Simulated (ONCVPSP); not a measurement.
# An ONCV potential for Te, from input to tests

Aim: build the potential from the settings below, then test how well it stands in for the atom: other configurations, scattering, ghost states and the plane-wave cutoff that it needs.

Method: ONCVPSP 4.0.1.1 (patched build), PBE, scalar-relativistic.

### Step 1. Settings

The settings as typed:

| Item | Value |
| --- | --- |
| element | tellurium (Te, Z = 52) |
| type | optimised norm-conserving Vanderbilt (ONCV) |
| frozen core | [Kr] |
| valence charge | 16 |
| reference configuration | 4d10 5s2 5p4 |
| partial waves | 5s: rc 1.60 bohr, ncon 5, nbas 10, qcut 3.9 1/bohr, 2 projectors, debl 2.5 Ha; 5p: rc 2.20 bohr, ncon 4, nbas 7, qcut 3.4 1/bohr, 3 projectors, debl 2.5 Ha; 4d: rc 1.25 bohr, ncon 4, nbas 9, qcut 13.9 1/bohr, 2 projectors, debl 3.7 Ha |
| local potential | polynomial inside 1.10 bohr (lpopt 5, dvloc0 1 Ha) |
| core correction | Teter function, fcfact 3.25, rcfact 1.15 |

An earlier all-electron run gives the scale for the radii.

All-electron outer shells of the reference configuration (PBE, scalar-relativistic, ld1.x):

```json
{"shell": "4s", "level (eV)": "-164.39", "outermost node (bohr)": "0.38", "outermost maximum (bohr)": "0.70"}
{"shell": "4p", "level (eV)": "-114.41", "outermost node (bohr)": "0.38", "outermost maximum (bohr)": "0.74"}
{"shell": "4d", "level (eV)": "-41.65", "outermost node (bohr)": "0.36", "outermost maximum (bohr)": "0.81"}
{"shell": "5s", "level (eV)": "-15.11", "outermost node (bohr)": "0.91", "outermost maximum (bohr)": "1.80"}
{"shell": "5p", "level (eV)": "-5.95", "outermost node (bohr)": "1.00", "outermost maximum (bohr)": "2.17"}
```

### Step 2. Generation

Te.dat

```
# ATOM AND REFERENCE CONFIGURATION
# atsym  z   nc   nv     iexc    psfile
  Te 52.00    8    3        4      upf
#
#   n    l    f
    1    0    2.00
    2    0    2.00
    2    1    6.00
    3    0    2.00
    3    1    6.00
    3    2   10.00
    4    0    2.00
    4    1    6.00
    4    2   10.00
    5    0    2.00
    5    1    4.00
#
# PSEUDOPOTENTIAL AND OPTIMIZATION
# lmax
    2
#
#   l,   rc,      ep,       ncon, nbas, qcut
    0    1.60    0.00    5   10    3.90
    1    2.20    0.00    4    7    3.40
    2    1.25    0.00    4    9   13.90
#
# LOCAL POTENTIAL
# lloc, lpopt,  rc(5),   dvloc0
    4    5    1.10    1.00
#
# VANDERBILT-KLEINMAN-BYLANDER PROJECTORs
# l, nproj, debl
    0    2    2.50
    1    3    2.50
    2    2    3.70
#
# MODEL CORE CHARGE
# icmod, fcfact, rcfact
    3    3.25    1.15
#
# LOG DERIVATIVE ANALYSIS
# epsh1, epsh2, depsh
   -3.00    5.00    0.02
#
# OUTPUT GRID
# rlmax, drl
    6.00    0.01
#
# TEST CONFIGURATIONS
# ncnf
    4
# nvcnf
#   n    l    f
    3
    4    2   10.00
    5    0    2.00
    5    1    3.00
#
    3
    4    2   10.00
    5    0    2.00
    5    1    2.00
#
    3
    4    2   10.00
    5    0    2.00
    5    1    1.00
#
    3
    4    2    9.00
    5    0    2.00
    5    1    4.00
#
```

Command:

```
oncvpsp.x < Te.dat > Te.out
```

What the program wrote to Te.out (without the consistency checks and plot data):

```text
ONCVPSP  (Optimized Norm-Conservinng Vanderbilt PSeudopotential)
scalar-relativistic version 4.0.1.1, modified

#   n    l    f        energy (Ha)
    1    0    2.00    -1.1623554E+03
    2    0    2.00    -1.7824669E+02
    2    1    6.00    -1.6000618E+02
    3    0    2.00    -3.5471808E+01
    3    1    6.00    -2.9543182E+01
    3    2   10.00    -2.0581524E+01
    4    0    2.00    -6.0411404E+00
    4    1    6.00    -4.2044566E+00
    4    2   10.00    -1.5307180E+00
    5    0    2.00    -5.5523108E-01
    5    1    4.00    -2.1877984E-01

Reference configufation results
  iterations    25
  all-electron total energy (Ha)   -6.79448158D+03

Begin loop to  construct optimized pseudo wave functions
and semi-local pseudopoentials for all angular momenta

   Wellstate for l =  0  n =  7
     eigenvalue =   1.9448
     asymptotic potential =   2.4448
     half-point radius =  3.9408

Calculating optimized projector #   1

 for l=   0

    Fraction of norm inside rc  0.251647
    Optimizing pswf for qcut=   3.89 a_B^-1,  ecut=   7.58 Ha
    Residual kinetic energy error=  4.65D-03 Ha

    Energy error per electron        Cutoff
         Ha          eV             Ha
         0.01000     0.27211        5.51
         0.00100     0.02721       90.82
         0.00010     0.00272      115.76
         0.00001     0.00027      127.67

Calculating optimized projector #   2

 for l=   0

    Fraction of norm inside rc  0.088726
    Optimizing pswf for qcut=   3.89 a_B^-1,  ecut=   7.58 Ha
    Residual kinetic energy error=  1.26D-02 Ha

    Energy error per electron        Cutoff
         Ha          eV             Ha
         0.01000     0.27211        7.80
         0.00100     0.02721       10.10
         0.00010     0.00272       18.49
         0.00001     0.00027      138.40

   Wellstate for l =  1  n =  7
     eigenvalue =   2.2812
     asymptotic potential =   2.7812
     half-point radius =  4.0193

   Wellstate for l =  1  n =  8
     eigenvalue =   4.7812
     asymptotic potential =   5.2812
     half-point radius =  3.7541

Calculating optimized projector #   1

 for l=   1

    Fraction of norm inside rc  0.361410
    Optimizing pswf for qcut=   3.41 a_B^-1,  ecut=   5.80 Ha
    Residual kinetic energy error=  2.03D-03 Ha

    Energy error per electron        Cutoff
         Ha          eV             Ha
         0.01000     0.27211        1.97
         0.00100     0.02721        7.62
         0.00010     0.00272       25.85
         0.00001     0.00027       31.04

Calculating optimized projector #   2

 for l=   1

    Fraction of norm inside rc  0.131348
    Optimizing pswf for qcut=   3.41 a_B^-1,  ecut=   5.80 Ha
    Residual kinetic energy error=  3.23D-02 Ha

    Energy error per electron        Cutoff
         Ha          eV             Ha
         0.01000     0.27211        7.07
         0.00100     0.02721       15.96
         0.00010     0.00272       30.33
         0.00001     0.00027       35.17

Calculating optimized projector #   3

 for l=   1

    Fraction of norm inside rc  0.137307
    Optimizing pswf for qcut=   3.41 a_B^-1,  ecut=   5.80 Ha
    Residual kinetic energy error=  1.30D-01 Ha

    Energy error per electron        Cutoff
         Ha          eV             Ha
         0.01000     0.27211       15.26
         0.00100     0.02721       46.86
         0.00010     0.00272       56.08
         0.00001     0.00027       66.77

   Wellstate for l =  2  n =  6
     eigenvalue =   2.1693
     asymptotic potential =   2.6693
     half-point radius =  3.2407

Calculating optimized projector #   1

 for l=   2

    Fraction of norm inside rc  0.794273
    Optimizing pswf for qcut=  13.89 a_B^-1,  ecut=  96.51 Ha
    Residual kinetic energy error=  1.05D-08 Ha

    Energy error per electron        Cutoff
         Ha          eV             Ha
         0.01000     0.27211       43.31
         0.00100     0.02721       55.32
         0.00010     0.00272       65.96
         0.00001     0.00027       75.03

Calculating optimized projector #   2

 for l=   2

    Fraction of norm inside rc  0.054924
    Optimizing pswf for qcut=  13.89 a_B^-1,  ecut=  96.51 Ha
    Residual kinetic energy error=  2.78D-09 Ha

    Energy error per electron        Cutoff
         Ha          eV             Ha
         0.01000     0.27211       36.54
         0.00100     0.02721       49.84
         0.00010     0.00272       61.52
         0.00001     0.00027       71.74

Construct Vanderbilt / Kleinmman-Bylander projectors

B matrix Hermiticity error, ll=   0
   1   2   -1.8970E-04

  Orthonormal projector coefficients  1.3563E+01  6.4180E+00

B matrix Hermiticity error, ll=   1
   1   2   -1.5711E-04
   1   3    2.2910E-04
   2   3    1.7292E-04

  Orthonormal projector coefficients  1.2496E+01  3.4804E+00  6.0282E-01

B matrix Hermiticity error, ll=   2
   1   2   -5.8107E-04

  Orthonormal projector coefficients -1.8513E+00 -5.1896E-01

Model core correction analysis
  based on d2Exc/dn_idn_j

d2excae - all-electron derivatives

   -2.490456D-02   -6.359856D-03   -3.047846D-03
   -6.359593D-03   -2.459496D-02   -1.975620D-02
   -3.047756D-03   -1.975592D-02   -2.089406D-02

d2excps - pseudofunction derivatives with no core correction

   -3.961661D-02   -7.647280D-03   -3.552345D-03
   -7.646974D-03   -2.539678D-02   -2.012070D-02
   -3.552291D-03   -2.012057D-02   -2.099313D-02

rms 2nd derivative error    4.957452E-03

rmatch, rhocmatch    0.8202   18.8047

Teter function model core charge with specified parameters

d2excps - pseudofunction derivatives with core correction

   -3.373834D-02   -7.577189D-03   -3.519160D-03
   -7.576894D-03   -2.538113D-02   -2.011402D-02
   -3.519108D-03   -2.011389D-02   -2.099030D-02

rms 2nd derivative error    3.024478E-03

Pseudoatom total energy  -94.940954

Diagnostic tests using Vanderbilt-Kleinman-Bylander pseudopotentials
  1 or more projectors used as specified by nproj input data

   l    rcore       rmatch      e in        delta e   norm test  slope test

   0   1.6029055   1.6515731  -0.5552311  -0.0000005   1.0000640   1.0000393
run_diag: lschvkbbe ERROR   2   1   0  60  1.94476891E+00  1.70029202E+00
   0   1.6029055   1.6515731   1.9447689  -0.2444769   0.1196068   0.1518684

   1   2.2009029   2.2677271  -0.2187798  -0.0000004   1.0000354   1.0000656
   1   2.2009029   2.2677271   2.2812202   0.0000161   1.0002369   1.0002369
   1   2.2009029   2.2677271   4.7812202   0.0001480   0.9987353   0.9987353

   2   1.2542690   1.2923514  -1.5307180  -0.0002598   1.0002121   1.0001181
   2   1.2542690   1.2923514   2.1692820  -0.0004527   1.0005837   1.0005837

 Testing for bound ghosts
   n   l    E NL Schr. Eq   E Basis Diag.   E Cutoff

       0                       -4.566640    173.16  WARNING - GHOST(-)
   1   0       -0.555232       -0.547683    173.16

   2   1       -0.218780       -0.215074     62.15

   3   2       -1.530978       -1.530706    282.17

 Testing for highly-localized positive-energy ghosts
       l    <radius>/rc     E Basis Diag.   E Cutoff

       0        0.917015       12.434876    173.16  WARNING - GHOST(+)

       1        0.252002        4.743831     62.15  WARNING - GHOST(+)

Test configuration 0

   n   l     f        eae           eps        diff
   1   0  2.0000-1162.35542702
   2   0  2.0000 -178.24669001
   2   1  6.0000 -160.00617970
   3   0  2.0000  -35.47180848
   3   1  6.0000  -29.54318162
   3   2 10.0000  -20.58152409
   4   0  2.0000   -6.04114043
   4   1  6.0000   -4.20445660
   4   2 10.0000   -1.53071796   -1.53097776   -2.60D-04
   5   0  2.0000   -0.55523108   -0.55523161   -5.33D-07
   5   1  4.0000   -0.21877984   -0.21878029   -4.41D-07

    Total energies and differences
      AE_ref= -6.79448158D+03  AE_tst= -6.79448158D+03  dif=  0.00D+00
      PS_ref= -9.49409540D+01  PS_tst= -9.49409540D+01  dif=  1.42D-14
      PSP excitation error= -1.42D-14

Test configuration 1

   n   l     f        eae           eps        diff
   1   0  2.0000-1162.69189848
   2   0  2.0000 -178.58157394
   2   1  6.0000 -160.34125294
   3   0  2.0000  -35.80595409
   3   1  6.0000  -29.87734254
   3   2 10.0000  -20.91568308
   4   0  2.0000   -6.37386034
   4   1  6.0000   -4.53702394
   4   2 10.0000   -1.86233163   -1.86113649    1.20D-03
   5   0  2.0000   -0.86152193   -0.86147921    4.27D-05
   5   1  3.0000   -0.50283714   -0.50285480   -1.77D-05

    Total energies and differences
      AE_ref= -6.79448158D+03  AE_tst= -6.79412405D+03  dif=  3.58D-01
      PS_ref= -9.49409540D+01  PS_tst= -9.45833202D+01  dif=  3.58D-01
      PSP excitation error= -1.02D-04

Test configuration 2

   n   l     f        eae           eps        diff
   1   0  2.0000-1163.08063762
   2   0  2.0000 -178.96723614
   2   1  6.0000 -160.72726474
   3   0  2.0000  -36.19016583
   3   1  6.0000  -30.26158127
   3   2 10.0000  -21.29992836
   4   0  2.0000   -6.75512185
   4   1  6.0000   -4.91791573
   4   2 10.0000   -2.24124864   -2.23768470    3.56D-03
   5   0  2.0000   -1.20225398   -1.20207722    1.77D-04
   5   1  2.0000   -0.81967105   -0.81965240    1.86D-05

    Total energies and differences
      AE_ref= -6.79448158D+03  AE_tst= -6.79346532D+03  dif=  1.02D+00
      PS_ref= -9.49409540D+01  PS_tst= -9.39244059D+01  dif=  1.02D+00
      PSP excitation error= -2.84D-04

Test configuration 3

   n   l     f        eae           eps        diff
   1   0  2.0000-1163.51337061
   2   0  2.0000 -179.39520717
   2   1  6.0000 -161.15576470
   3   0  2.0000  -36.61586663
   3   1  6.0000  -30.68732196
   3   2 10.0000  -21.72568818
   4   0  2.0000   -7.17609758
   4   1  6.0000   -5.33824560
   4   2 10.0000   -2.65840698   -2.65153225    6.87D-03
   5   0  2.0000   -1.56894548   -1.56835114    5.94D-04
   5   1  1.0000   -1.16154976   -1.16124864    3.01D-04

    Total energies and differences
      AE_ref= -6.79448158D+03  AE_tst= -6.79247682D+03  dif=  2.00D+00
      PS_ref= -9.49409540D+01  PS_tst= -9.29357755D+01  dif=  2.01D+00
      PSP excitation error= -4.20D-04

Test configuration 4

   n   l     f        eae           eps        diff
   1   0  2.0000-1163.02652479
   2   0  2.0000 -178.93553266
   2   1  6.0000 -160.69427585
   3   0  2.0000  -36.14303551
   3   1  6.0000  -30.21447507
   3   2 10.0000  -21.25617804
   4   0  2.0000   -6.65760785
   4   1  6.0000   -4.80850360
   4   2  9.0000   -2.10328127   -2.12316131   -1.99D-02
   5   0  2.0000   -0.94242609   -0.94060604    1.82D-03
   5   1  4.0000   -0.55669288   -0.55470039    1.99D-03

    Total energies and differences
      AE_ref= -6.79448158D+03  AE_tst= -6.79267154D+03  dif=  1.81D+00
      PS_ref= -9.49409540D+01  PS_tst= -9.31204478D+01  dif=  1.82D+00
      PSP excitation error= -1.05D-02
```

Wall time 3.9 s (1 thread of Intel Xeon 6975P-C, shared host).

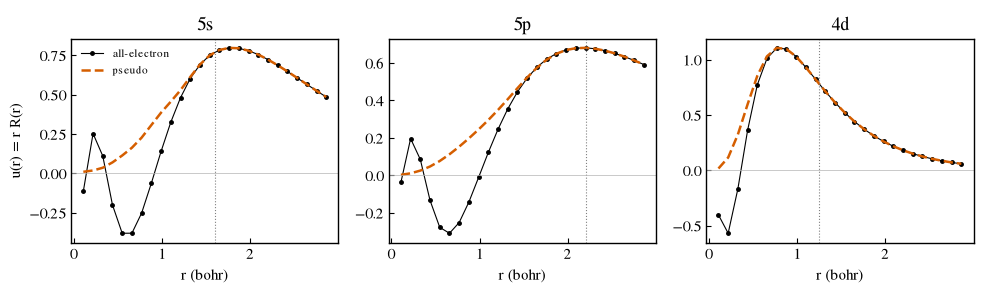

All-electron and pseudo partial waves (5s, 5p, 4d), with the matching radii dotted. The curves join 26 sampled radii, too few to resolve the innermost nodes.

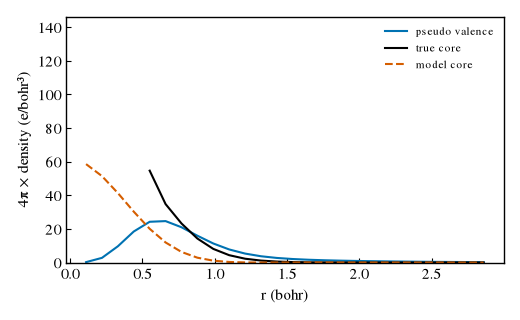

Valence density, true core and model core. The true core is left out near the nucleus, where the program caps it.

### Step 3. The configuration tests of the same run

Energies count from the reference configuration 4d10 5s2 5p4; the error is all-electron less pseudo.

| valence configuration | charge | ΔE all-electron (eV) | error AE − PS (meV) |
| --- | --- | --- | --- |
| 4d10 5s2 5p3 | +1 | 9.729 | -2.8 |
| 4d10 5s2 5p2 | +2 | 27.654 | -7.7 |
| 4d10 5s2 5p1 | +3 | 54.552 | -11 |
| 4d9 5s2 5p4 | +1 | 49.253 | -286 |

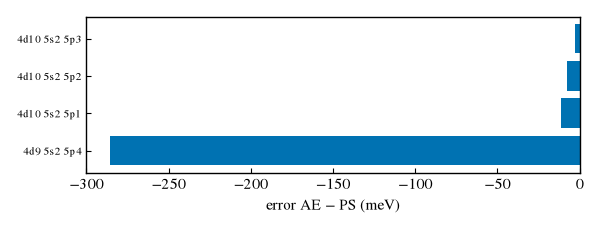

Error of the potential in each test configuration.

### Step 4. Logarithmic derivatives

Taken from the files of the generation run. The phase is arctan(r·R′/R) of the radial function R, unwrapped, with energies in Ha. A pole is an energy at which the radial function vanishes at the test radius. The pseudo phase is shifted by a multiple of π to meet the all-electron one at the reference energy. Levels narrower than the energy grid can be missing from the poles. The last column is the largest difference on the grid between −0.5 and +0.5 Ha.

```tsv
channel	radius (bohr)	reference (Ha)	poles AE	poles PS	window around the reference with phases within 0.05 rad (Ha)	largest difference near zero (rad)
s	1.62	-0.56	3.82	3.83	the whole range	0.000
p	2.23	-0.22	1.34	1.34, 4.72	below 4.7	0.000
d	1.27	-1.53	0.05	0.05	the whole range	0.000
```

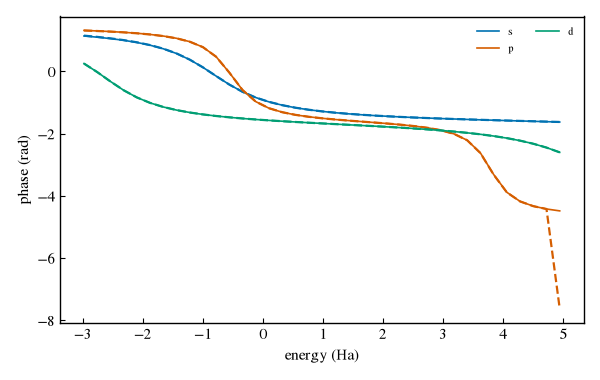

All-electron (solid) and pseudo (dashed) phases against energy.

### Step 5. Convergence and ghost test

From the same output: the cutoffs (Ha) at which the residual kinetic energy of the hardest occupied pseudo-wave falls to 1 and 0.1 mHa per electron are 91 Ha and 116 Ha.

The program's own ghost test: GHOST(-) flagged for s at -124.3 eV; GHOST(+) flagged for s at 338.4 eV, p at 129.1 eV.

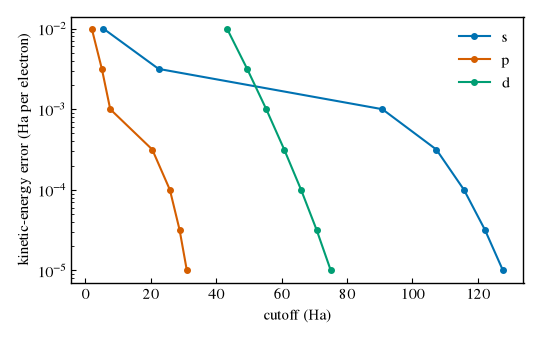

Convergence profile of the first projector's wave in each channel.

### Step 6. Results

```
                                                quantity                      value
  cutoffs for 1 and 0.1 mHa per electron, occupied waves           91 Ha and 116 Ha
                                            bound ghosts            s at -124.26 eV
                                          GHOST(+) flags   s at 338 eV, p at 129 eV
                            largest test error (AE − PS)  -286 meV, for 4d9 5s2 5p4
largest phase difference near zero energy, channels read                  0.000 rad
 rms error of d²Exc/dn², without and with the model core          4.96 and 3.02 mHa
```

What this shows: It has a bound ghost (s), a state that the atom doesn't have, and that rules the file out. The worst unpolarised test, 4d9 5s2 5p4, is off by 286 meV on 49.3 eV; by total energies transferability rates as poor. That test lies far up in energy; among those under 40 eV, nearer to bonding, the largest error is 7.7 meV. It counts as very hard, with 91 Ha needed at the looser tolerance. At the looser tolerance the 5s wave is the slowest; 4d needs 55 Ha. Near zero energy the phases of the channels with partial waves agree within 0.001 rad. The program also flags highly localised states, GHOST(+) (s, p).
